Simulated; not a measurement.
# Electron bands of BP

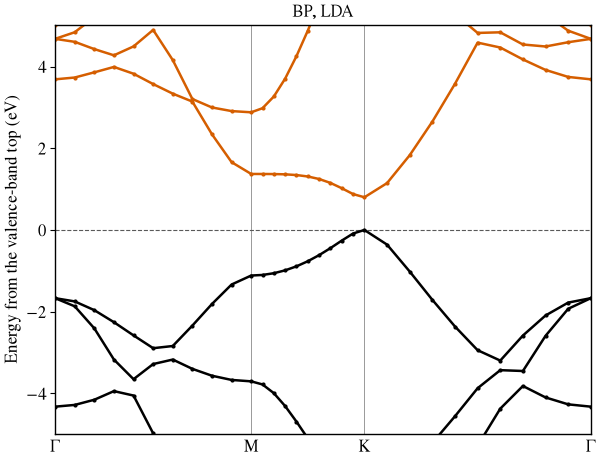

A single layer of BP with a hexagonal cell, flat, with a = 3.179 Å in the plane. The plot shows bands taken from an LDA calculation by the program (a plane-wave cutoff of 420 eV and 9 × 9 × 1 k-points). Dots are the computed points. Zero is the top of the valence band.

Both band edges lie at K on this path. The gap is 0.80 eV and direct on this path, to within 0.01 eV. LDA as a rule gives too small a gap, so the measured one is probably larger.

| point | highest filled (eV) | lowest empty (eV) | difference (eV) |
| --- | --- | --- | --- |
| Γ | −1.67 | 3.69 | 5.35 |
| M | −1.11 | 1.37 | 2.49 |
| K | 0.00 | 0.80 | 0.80 |

Measured cost: 0.98 s on 4 threads of Intel Xeon 6975P-C (Granite Rapids), shared host (SCF and bands, LDA, BP, 2 atoms, k-mesh 9×9×1, cutoff 420 eV).
